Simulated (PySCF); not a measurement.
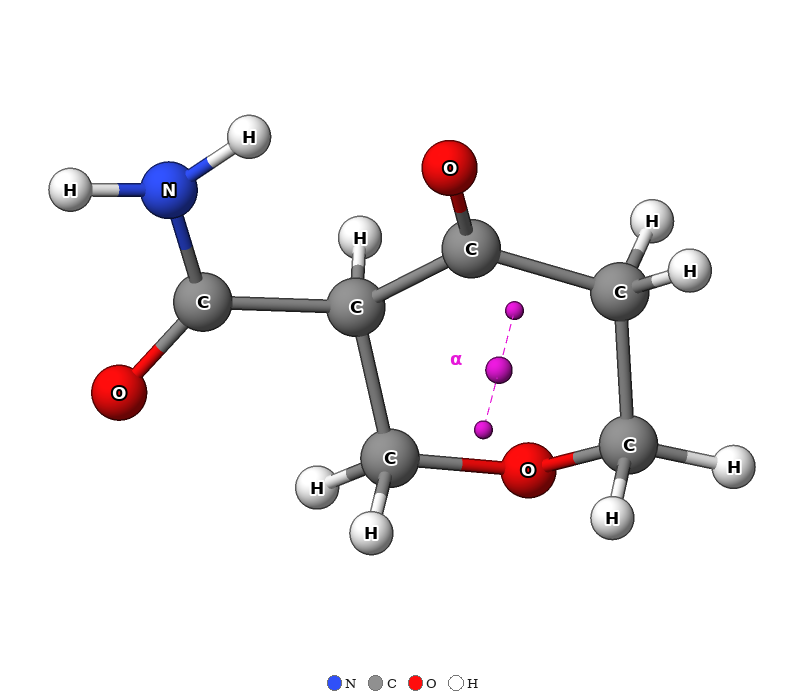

The small points mark where nucleus-independent chemical shifts (NICS) were computed: at the centre of each lettered ring and 1 Å above and below it. The computed structure is the end point of a PBE0-D3(BJ)/def2-SVP optimisation. No frequency run is at hand to confirm it as a minimum. Method: GIAO PBE0/pcSseg-1 NMR shielding, non-relativistic, gas phase (PySCF 2.14.0).

Give NICS(0), NICS(1) and the out-of-plane component NICS(1)zz for each ring (means of the two sides).

```csv
ring,members,NICS(0),NICS(1),NICS(1)zz
α,C5O,−0.3,−1.6,1.3
```

Values in ppm.

> What do the values say about the ring currents?

Ring α: weak, as in a non-aromatic ring. NICS is one index among several.

Run time: the PBE0/pcSseg-1 NMR shielding run behind this (19 atoms in its input) needed 66 s of wall time on one thread (processor not recorded).
